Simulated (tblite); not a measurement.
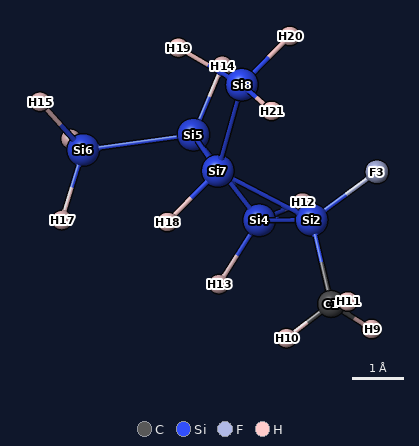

Figure 1. The input geometry (ball-and-stick view, seen at a tilt; atoms are numbered from 1 in the order of the input).

## Geometry relaxation of CH13FSi6 (part 1 of 2)

CH13FSi6, computed with GFN2-xTB geometry optimisation, gas phase (tblite 0.8.0).

### The input
```
{"job": {"xc": "GFN2-xTB", "basis": "xTB", "kind": "relax"}, "charge": 0, "multiplicity": 1}
C      0.651700    -3.015900     0.844500
Si     0.606200    -1.598200    -0.313700
F      1.699700    -1.777200    -1.464200
Si    -1.459700    -1.052300    -1.084900
Si    -0.848400     1.116500    -0.826100
Si    -2.477900     2.334500     0.136900
Si     0.693500     0.427500     0.677100
Si     2.681800     1.447600     0.402900
H      0.433500    -3.959100     0.332900
H     -0.096600    -2.912500     1.654800
H      1.621100    -3.125700     1.317300
H     -1.753600    -1.464400    -2.477500
H     -2.543400    -1.448600    -0.119700
H     -0.228300     1.698400    -2.063600
H     -1.944200     3.665000     0.563000
H     -3.603600     2.554800    -0.789200
H     -2.989200     1.639800     1.346500
H      0.151700     0.404400     2.071600
H      2.584600     2.854300     0.869600
H      3.087200     1.460200    -1.022200
H      3.725200     0.767800     1.199200
```

The first line tells a small driver script what to run in tblite; the rest is the geometry in Å.

Machine: 1 CPU thread, shared host.

Command:
```bash
OMP_NUM_THREADS=1 python <driver script> task.json out
```

### Log
```
step      E/eV     max force
  0    -647.94114    1.874
  1    -648.13406    0.906
  2    -648.23836    0.689
  3    -648.27986    0.684
  4    -648.36613    0.557
  5    -648.44297    0.657
  6    -648.52827    0.652
  7    -648.58983    0.476
  8    -648.63457    0.357
  9    -648.66160    0.351
 10    -648.68256    0.309
 11    -648.70517    0.294
 12    -648.72328    0.287
 13    -648.73419    0.245
 14    -648.74152    0.201
 15    -648.74926    0.243
 16    -648.75794    0.304
 17    -648.76658    0.253
 18    -648.77401    0.190
 19    -648.78015    0.200
 20    -648.78633    0.239
 21    -648.79359    0.289
 22    -648.80025    0.239
 23    -648.80547    0.226
 24    -648.81024    0.178
 25    -648.81493    0.186
 26    -648.81888    0.162
 27    -648.82160    0.108
 28    -648.82337    0.099
 29    -648.82511    0.107
 30    -648.82712    0.122
 31    -648.82869    0.092
 32    -648.82970    0.066
 33    -648.83057    0.089
 34    -648.83153    0.093
 35    -648.83252    0.068
 36    -648.83329    0.056
 37    -648.83374    0.052
 38    -648.83410    0.047
 39    -648.83452    0.055
 40    -648.83493    0.050
 41    -648.83521    0.039
 42    -648.83521    0.039
 43    -648.83531    0.031
 44    -648.83548    0.027
 45    -648.83555    0.032
 46    -648.83574    0.030
 47    -648.83584    0.024
 48    -648.83595    0.025
 49    -648.83605    0.028
 50    -648.83616    0.023
 51    -648.83625    0.021
 52    -648.83631    0.018
 53    -648.83637    0.027
 54    -648.83646    0.029
 55    -648.83656    0.028
 56    -648.83665    0.029
 57    -648.83673    0.024
 58    -648.83680    0.027
 59    -648.83688    0.027
 60    -648.83696    0.028
 61    -648.83705    0.029
 62    -648.83714    0.029
 63    -648.83725    0.026
 64    -648.83736    0.030
 65    -648.83745    0.022
 66    -648.83752    0.019
 67    -648.83759    0.022
 68    -648.83768    0.026
 69    -648.83778    0.025
 70    -648.83789    0.025
 71    -648.83799    0.024
 72    -648.83810    0.025
 73    -648.83820    0.033
 74    -648.83829    0.028
 75    -648.83835    0.019
 76    -648.83842    0.016
 77    -648.83849    0.023
 78    -648.83857    0.026
 79    -648.83864    0.022
 80    -648.83868    0.019
 81    -648.83872    0.020
 82    -648.83876    0.021
 83    -648.83880    0.018
 84    -648.83884    0.015
 85    -648.83887    0.017
 86    -648.83891    0.019
 87    -648.83896    0.022
 88    -648.83901    0.018
 89    -648.83905    0.012
 90    -648.83907    0.010
 91    -648.83909    0.013
 92    -648.83913    0.018
 93    -648.83919    0.024
 94    -648.83927    0.026
 95    -648.83935    0.019
 96    -648.83943    0.024
 97    -648.83950    0.024
 98    -648.83956    0.018
 99    -648.83963    0.022
100    -648.83972    0.022
101    -648.83983    0.024
102    -648.83995    0.027
103    -648.84005    0.027
104    -648.84012    0.026
105    -648.84018    0.022
106    -648.84023    0.015
107    -648.84028    0.014
108    -648.84032    0.014
109    -648.84034    0.015
110    -648.84037    0.014
111    -648.84040    0.012
112    -648.84042    0.010
113    -648.84044    0.014
114    -648.84047    0.019
115    -648.84051    0.025
116    -648.84056    0.020
117    -648.84060    0.013
118    -648.84063    0.010
119    -648.84067    0.019
120    -648.84073    0.032
121    -648.84082    0.038
122    -648.84092    0.027
123    -648.84099    0.018
124    -648.84103    0.016
125    -648.84108    0.024
126    -648.84117    0.031
127    -648.84128    0.028
128    -648.84137    0.030
129    -648.84145    0.028
130    -648.84154    0.027
131    -648.84163    0.030
132    -648.84170    0.019
133    -648.84173    0.008
134    -648.84175    0.008
135    -648.84176    0.013
136    -648.84179    0.018
137    -648.84184    0.020
138    -648.84190    0.018
139    -648.84195    0.016
140    -648.84197    0.013
141    -648.84199    0.011
142    -648.84200    0.009
143    -648.84202    0.010
144    -648.84203    0.009
145    -648.84204    0.008
146    -648.84205    0.008
147    -648.84206    0.007
148    -648.84207    0.007
149    -648.84208    0.005
150    -648.84209    0.006
151    -648.84210    0.007
152    -648.84211    0.010
153    -648.84213    0.010
154    -648.84215    0.009
155    -648.84216    0.009
156    -648.84218    0.010
157    -648.84220    0.010
158    -648.84221    0.009
159    -648.84223    0.010
160    -648.84225    0.010
161    -648.84227    0.013
162    -648.84229    0.015
163    -648.84232    0.011
164    -648.84234    0.009
165    -648.84235    0.008
166    -648.84236    0.008
167    -648.84237    0.008
168    -648.84238    0.006
169    -648.84238    0.007
170    -648.84239    0.009
171    -648.84240    0.011
172    -648.84240    0.008
173    -648.84241    0.005
174    -648.84241    0.005
175    -648.84242    0.008
176    -648.84242    0.008
177    -648.84243    0.006
178    -648.84243    0.004
```

### Trajectory as extended XYZ (Å, eV, eV/Å), 12 frames, from step=0 to step=178
```
21
Properties=species:S:1:pos:R:3:forces:R:3 step=0 energy=-647.94114
C     0.6517   -3.0159    0.8445   -0.2610  -1.5160   1.0700
Si    0.6062   -1.5982   -0.3137   -0.5220  -0.2060   0.1410
F     1.6997   -1.7772   -1.4642    0.6380  -0.1800  -0.5700
Si   -1.4597   -1.0523   -1.0849   -1.0960  -1.0970  -1.0030
Si   -0.8484    1.1165   -0.8261   -0.4960   1.1710  -0.9390
Si   -2.4779    2.3345    0.1369   -0.5810   0.9810   0.3760
Si    0.6935    0.4275    0.6771    0.8630   0.4710   1.2670
Si    2.6818    1.4476    0.4029    0.9220   0.6810   0.2130
H     0.4335   -3.9591    0.3329    0.0670   0.1050   0.1760
H    -0.0966   -2.9125    1.6548    0.4440   0.0090  -0.5240
H     1.6211   -3.1257    1.3173    0.0840  -0.0830   0.0900
H    -1.7536   -1.4644   -2.4775   -0.2680  -0.0760   0.3220
H    -2.5434   -1.4486   -0.1197    0.3320   0.0710  -0.5470
H    -0.2283    1.6984   -2.0636   -0.2030  -0.1180   0.3860
H    -1.9442    3.6650    0.5630   -0.3290  -0.4130  -0.0840
H    -3.6036    2.5548   -0.7892    0.0740   0.0450   0.2480
H    -2.9892    1.6398    1.3465    0.0960   0.2260  -0.3230
H     0.1517    0.4044    2.0716    0.1630   0.0230  -0.3150
H     2.5846    2.8543    0.8696    0.1710  -0.2910  -0.1530
H     3.0872    1.4602   -1.0222   -0.0640  -0.0040   0.3680
H     3.7252    0.7678    1.1992   -0.0340   0.2010  -0.2000
21
Properties=species:S:1:pos:R:3:forces:R:3 step=16 energy=-648.75794
C     0.6773   -3.2095    0.9196    0.0050   0.0100  -0.0560
Si    0.5437   -1.7234   -0.2581   -0.0920   0.1080   0.0920
F     1.7161   -1.9118   -1.3860    0.0320  -0.1230  -0.0080
Si   -1.4745   -1.1188   -1.3017   -0.2580  -0.1600   0.0020
Si   -0.9786    1.1461   -0.8276    0.1180   0.0620  -0.0590
Si   -2.5910    2.4871    0.1214   -0.0970   0.0830   0.0770
Si    0.8065    0.4570    0.6088   -0.0670   0.0110   0.1180
Si    2.8328    1.5433    0.4876    0.1020   0.0400  -0.0450
H     0.4759   -4.1511    0.4127    0.0270   0.0130   0.0720
H    -0.0489   -3.0914    1.7218    0.0860  -0.0800  -0.0560
H     1.6692   -3.2687    1.3659   -0.0830  -0.0490  -0.0210
H    -1.9848   -1.6279   -2.5908    0.1760   0.0730   0.0490
H    -2.5834   -1.5228   -0.4038    0.0690   0.0160  -0.0460
H    -0.3594    1.8034   -2.0102   -0.1150  -0.0060   0.0580
H    -2.1371    3.7989    0.5960    0.0370  -0.0200  -0.0410
H    -3.7735    2.7526   -0.6986   -0.0200  -0.0040  -0.0470
H    -3.0604    1.7720    1.3115   -0.0430   0.0070   0.0220
H     0.2927    0.4740    2.0115    0.0830   0.0060  -0.1300
H     2.8279    2.9494    0.8950   -0.0580   0.0470   0.0410
H     3.1918    1.5266   -0.9293    0.0720   0.0250  -0.0810
H     3.9488    0.9319    1.2095    0.0280  -0.0590   0.0590
21
Properties=species:S:1:pos:R:3:forces:R:3 step=32 energy=-648.82970
C     0.6725   -3.2574    0.9315   -0.0090  -0.0100   0.0220
Si    0.5077   -1.7361   -0.1988    0.0380  -0.0020   0.0530
F     1.6454   -2.0732   -1.3327    0.0050   0.0330  -0.0570
Si   -1.5013   -1.1223   -1.2385   -0.0530   0.0060  -0.0340
Si   -1.0297    1.1562   -0.7759    0.0470  -0.0080   0.0040
Si   -2.6609    2.5157    0.1421    0.0210  -0.0220   0.0060
Si    0.8723    0.4838    0.5381   -0.0090   0.0420   0.0020
Si    2.9135    1.5705    0.4502    0.0050  -0.0010  -0.0140
H     0.4846   -4.1762    0.3800    0.0260   0.0010   0.0250
H    -0.0267   -3.2198    1.7604   -0.0230   0.0260   0.0000
H     1.6752   -3.3190    1.3493   -0.0150  -0.0320  -0.0170
H    -1.7885   -1.5722   -2.6033    0.0120   0.0000  -0.0540
H    -2.6805   -1.5873   -0.4931   -0.0340  -0.0240   0.0120
H    -0.5509    1.8495   -1.9987   -0.0040  -0.0420   0.0120
H    -2.1359    3.8208    0.5560   -0.0310  -0.0030  -0.0010
H    -3.8139    2.7806   -0.7241    0.0210   0.0090   0.0040
H    -3.1860    1.8640    1.3443   -0.0170   0.0190   0.0210
H     0.4211    0.5357    1.9536    0.0070   0.0030   0.0210
H     2.8186    2.9581    0.9214    0.0180  -0.0240  -0.0010
H     3.3777    1.6181   -0.9379    0.0090   0.0110  -0.0060
H     3.9768    0.9274    1.2314   -0.0140   0.0190   0.0030
21
Properties=species:S:1:pos:R:3:forces:R:3 step=48 energy=-648.83595
C     0.6694   -3.2600    0.9361    0.0040   0.0050   0.0030
Si    0.5097   -1.7332   -0.1904   -0.0170  -0.0180   0.0040
F     1.6253   -2.0460   -1.3545    0.0040   0.0020   0.0020
Si   -1.5097   -1.1333   -1.2360   -0.0050   0.0000  -0.0060
Si   -1.0342    1.1431   -0.7579   -0.0070   0.0030  -0.0040
Si   -2.6616    2.5132    0.1548    0.0090  -0.0040  -0.0010
Si    0.8790    0.4901    0.5386   -0.0140   0.0040   0.0000
Si    2.9213    1.5732    0.4396    0.0120   0.0050  -0.0010
H     0.4786   -4.1808    0.3891    0.0000   0.0150   0.0060
H    -0.0333   -3.2122    1.7623   -0.0010   0.0110  -0.0120
H     1.6696   -3.3321    1.3572   -0.0010  -0.0040  -0.0030
H    -1.7562   -1.5558   -2.6205    0.0070   0.0070   0.0060
H    -2.7046   -1.6178   -0.5253    0.0050  -0.0110  -0.0120
H    -0.5637    1.8163   -1.9943   -0.0020  -0.0090   0.0130
H    -2.1469    3.8253    0.5600   -0.0120  -0.0100  -0.0030
H    -3.7990    2.7737   -0.7334    0.0110   0.0010   0.0130
H    -3.2075    1.8853    1.3618    0.0000   0.0100  -0.0080
H     0.4462    0.5499    1.9600    0.0020  -0.0040   0.0140
H     2.8329    2.9573    0.9186    0.0020   0.0070   0.0010
H     3.4010    1.6311   -0.9422   -0.0020  -0.0050  -0.0140
H     3.9748    0.9295    1.2317    0.0080  -0.0040   0.0040
21
Properties=species:S:1:pos:R:3:forces:R:3 step=64 energy=-648.83736
C     0.6655   -3.2489    0.9407   -0.0010  -0.0040  -0.0010
Si    0.5124   -1.7293   -0.1922   -0.0040   0.0240   0.0030
F     1.6335   -2.0357   -1.3521    0.0070  -0.0070   0.0050
Si   -1.5060   -1.1390   -1.2422   -0.0110   0.0040  -0.0130
Si   -1.0418    1.1366   -0.7410   -0.0130  -0.0010   0.0100
Si   -2.6659    2.5153    0.1626   -0.0010   0.0020  -0.0010
Si    0.8749    0.4903    0.5541    0.0030   0.0000   0.0150
Si    2.9220    1.5687    0.4332   -0.0100  -0.0050   0.0000
H     0.4641   -4.1689    0.3976    0.0010  -0.0170   0.0070
H    -0.0370   -3.1883    1.7657   -0.0020   0.0000   0.0040
H     1.6650   -3.3284    1.3608    0.0040  -0.0040   0.0010
H    -1.7288   -1.5343   -2.6392    0.0150   0.0070   0.0060
H    -2.7059   -1.6614   -0.5671    0.0140   0.0090   0.0000
H    -0.5626    1.8008   -1.9783   -0.0030   0.0080   0.0060
H    -2.1541    3.8298    0.5633   -0.0020  -0.0110  -0.0010
H    -3.7994    2.7757   -0.7298    0.0020  -0.0030   0.0060
H    -3.2178    1.8952    1.3707    0.0010   0.0060  -0.0060
H     0.4580    0.5417    1.9830    0.0060  -0.0010  -0.0290
H     2.8480    2.9571    0.9034   -0.0030  -0.0010  -0.0020
H     3.3841    1.6137   -0.9556   -0.0020  -0.0030  -0.0050
H     3.9827    0.9264    1.2178   -0.0010  -0.0030  -0.0020
```

Run time: the GFN2-xTB geometry optimisation behind this (21 atoms in its input) needed 2.6 s of wall time on one thread of Intel Xeon Platinum 8581C. The machine was shared with other jobs.
